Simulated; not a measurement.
```cif
data_structure
_symmetry_space_group_name_H-M 'P 1'
_symmetry_Int_Tables_number 1
_cell_length_a 15.3227
_cell_length_b 4.8168
_cell_length_c 4.2451
_cell_angle_alpha 90.000
_cell_angle_beta 105.871
_cell_angle_gamma 90.000
_cell_volume 301.38
loop_
_atom_site_label
_atom_site_type_symbol
_atom_site_fract_x
_atom_site_fract_y
_atom_site_fract_z
_atom_site_occupancy
K1 K 0.37958 0.50000 0.21193 1
K2 K 0.87958 0.00000 0.21193 1
Cu1 Cu 0.07206 0.75180 0.90538 1
Cu2 Cu 0.57206 0.25180 0.90538 1
Cu3 Cu 0.07206 0.24820 0.90538 1
Cu4 Cu 0.57206 0.74820 0.90538 1
Cu5 Cu 0.11200 0.00000 0.44478 1
Cu6 Cu 0.61200 0.50000 0.44478 1
Cu7 Cu 0.07409 0.50000 0.40730 1
Cu8 Cu 0.57409 0.00000 0.40730 1
I1 I 0.29222 0.00000 0.62525 1
I2 I 0.79222 0.50000 0.62525 1
```

Space group Cm; a cell that goes back to a database of computed crystals (as listed there, or changed since), not necessarily the ambient phase; a generated structure, not necessarily the stable one; changed on purpose from its base cell (the structure that the rattled cell fell into); computed without spin polarisation.

Theory: DFT PBE, scalar-relativistic, plane waves, PAW.

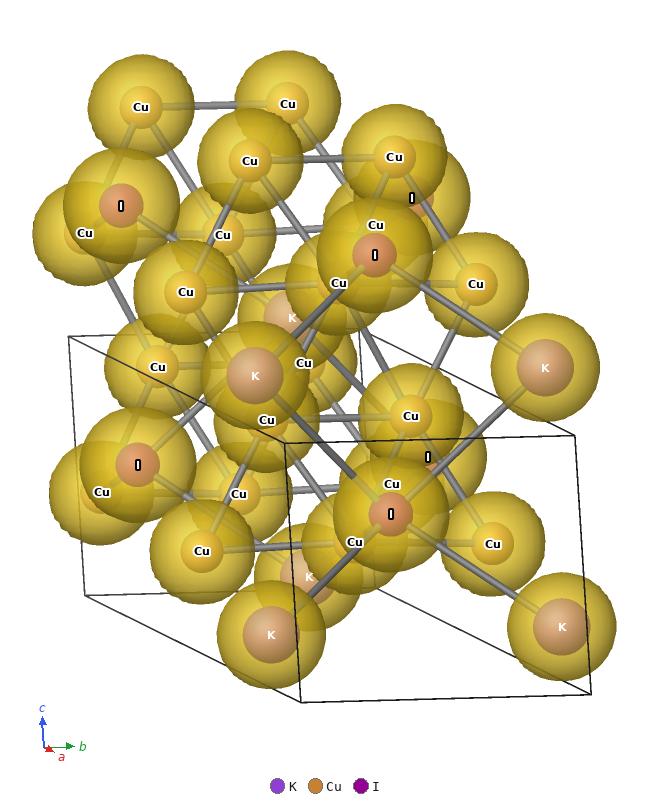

KCu4I. Isosurface of the valence electron density at 0.8 e/Å³ (yellow), seen slightly off an axis. Sticks mark near contacts.

In a PAW calculation such maps are meaningful between the atoms, not at the nuclei.

### What does this surface tell about the bonding?

At this value the density breaks into separate islands; it holds about 80 % of the electrons treated as valence (semicore included). It bridges none of the near contacts. It is pinched off along the shortest Cu–Cu (2.39 Å), Cu–I (2.66 Å), K–I (3.46 Å) and Cu–Cu (2.44 Å) contacts. On the grid the lowest density along these lines, outside the cores, is 0.36 e/Å³ (Cu–Cu, 2.39 Å), 0.34 e/Å³ (Cu–I, 2.66 Å), 0.06 e/Å³ (K–I, 3.46 Å) and 0.33 e/Å³ (Cu–Cu, 2.44 Å).

Cost: the PBE cell relaxation behind this (6 atoms in its input) took 5.1 min of wall time on 4 threads of Arm Neoverse V1, with a peak memory of 1.3 GiB. Launch command: `dft run input.yaml --threads 4 --pin off --max-ram 10240MiB --backend cpu --events-out ev --progress --plain --runs-dir out`. The host was shared with other jobs. The program was a development build.
